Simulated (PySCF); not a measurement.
Cl4H6N2Si (trans-Si(NH3)2Cl4)

Input

```
{"job": {"kind": "uv", "xc": "wB97X-D", "basis": "def2-SVPD", "ip": false, "nstates": 10}, "charge": 0, "multiplicity": 1}
Si     0.003147    -0.004952     0.001926
N     -0.024471    -0.027178     1.956940
H     -0.472522     0.827099     2.295401
H      0.938230    -0.070016     2.301143
H     -0.543181    -0.847387     2.277921
N      0.028786     0.017246    -1.953299
H      0.527759     0.850293    -2.272863
H     -0.935431     0.042725    -2.295076
H      0.493528    -0.826154    -2.296247
Cl     2.186176    -0.031695    -0.002572
Cl    -2.179730     0.026054     0.006598
Cl     0.033600     2.178658     0.024310
Cl    -0.025262    -2.186802    -0.021981
```

Command:

```sh
OMP_NUM_THREADS=1 python probes_run.py task.json out
```

Geometry: PBE0-D3(BJ)/def2-SVP.

Level of theory: PySCF 2.14.0, wB97X-D/def2-SVPD, SCF density, gas phase.

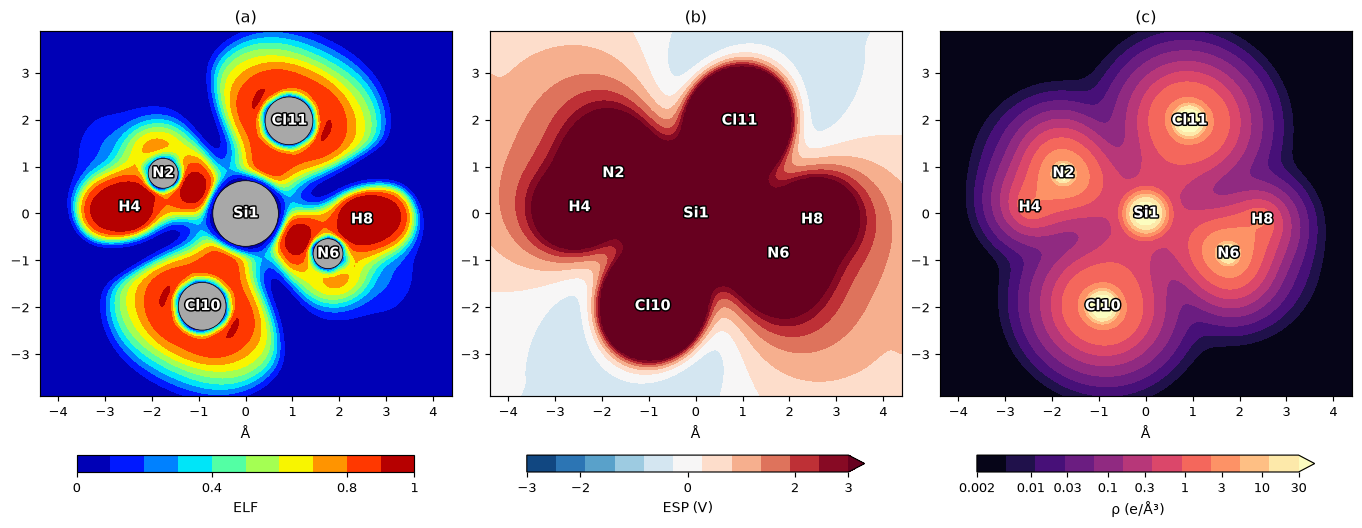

Figure 1. (a) electron localisation function; (b) molecular electrostatic potential; (c) total electron density on the plane of atoms N2, Si1 and Cl10. Grey discs cover the atomic cores in the ELF map.

What do the fields say about this system?

Answer.
- The section cuts through Si, N, H and Cl sites.
- Si–N (1.96 Å): the density is about 0.73 e/Å³ at the midpoint; the ELF peaks at about 0.95 between the atoms, as expected for a polar covalent bond.
- Si–Cl (2.18 Å): ρ at the midpoint is about 0.72 e/Å³, with its minimum of 0.53 e/Å³ about 0.8 Å from Si; the ELF peaks at about 0.90 between the atoms; a polar covalent bond.
- N–H (1.02 Å): ρ at the midpoint is about 2.9 e/Å³; the ELF climbs to about 1 towards the hydrogen, as it does in any bond to H: an ordinary covalent bond to hydrogen.
- The ELF also peaks beside Cl10 and Cl11, away from the bonds: lone-pair regions.
- In this plane, outside the dense part of the molecule, the potential is most negative (−0.6 V) near Cl10 and Cl11.

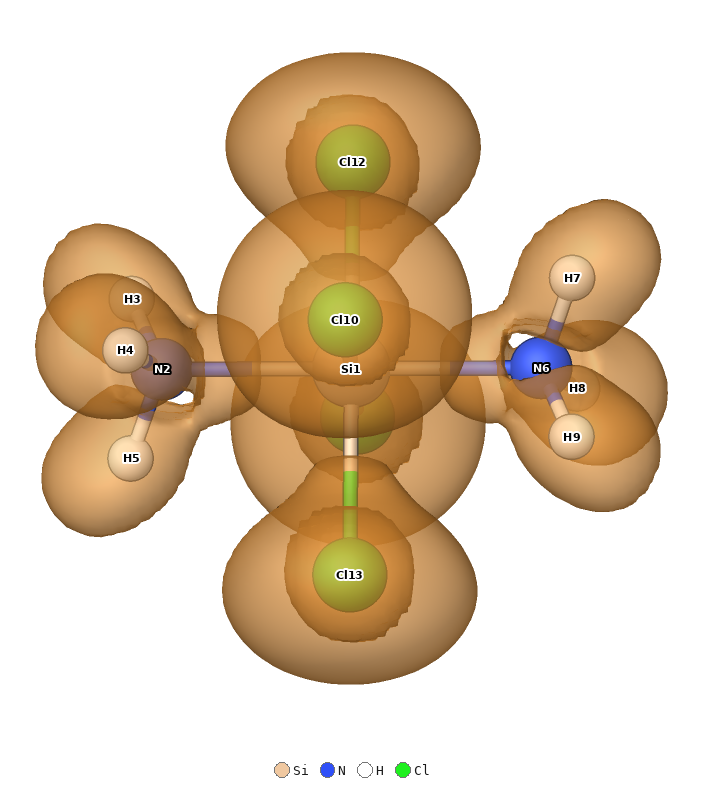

Figure 2. Isosurface of the ELF at 0.75 (orange), seen across its widest extent. Core shells and regions of very low density are left out.

Where are the electrons localised?

Answer. The surface consists of four regions on Cl in which the atom's valence shell and bonds are merged and two joined regions spread over several atoms (H, N), in which their bonds and any lone pairs are merged.

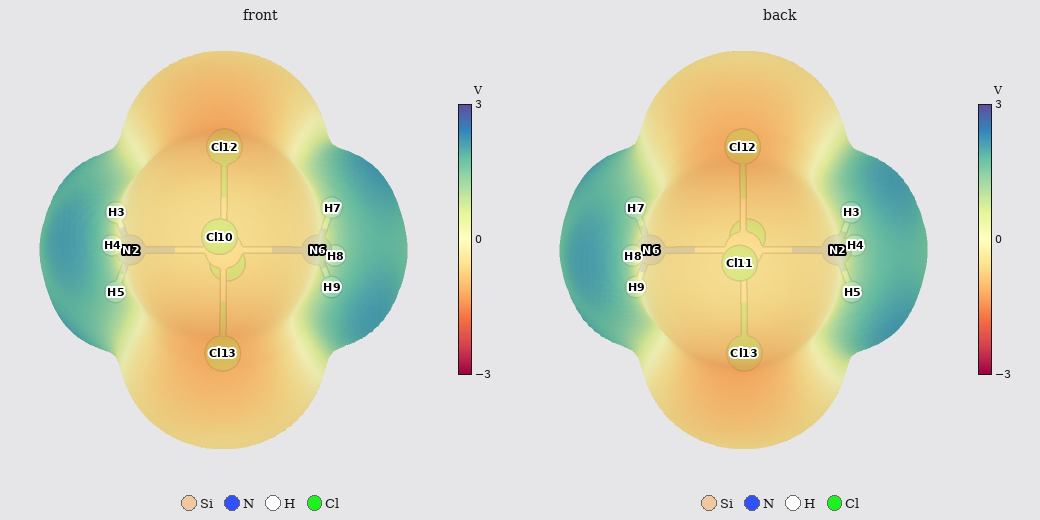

Figure 3. The electrostatic potential painted on the density surface at 0.001 e/bohr³, seen from the front and from behind; red is negative and blue positive.

Describe the electrostatic potential map.

Answer. The most negative region (about −1.2 V) lies over Cl10, Cl11, Cl12 and Cl13, the most positive (about +2.2 V) over the H atoms.

How polar is the molecule by this calculation?

Answer. Its dipole moment is zero.

Time and hardware: the TDDFT wB97X-D/def2-SVPD run behind this (13 atoms in its input) took 68 s of wall time on one thread of Arm Neoverse V1, with a peak memory of 1.1 GiB. The host was shared with other jobs.
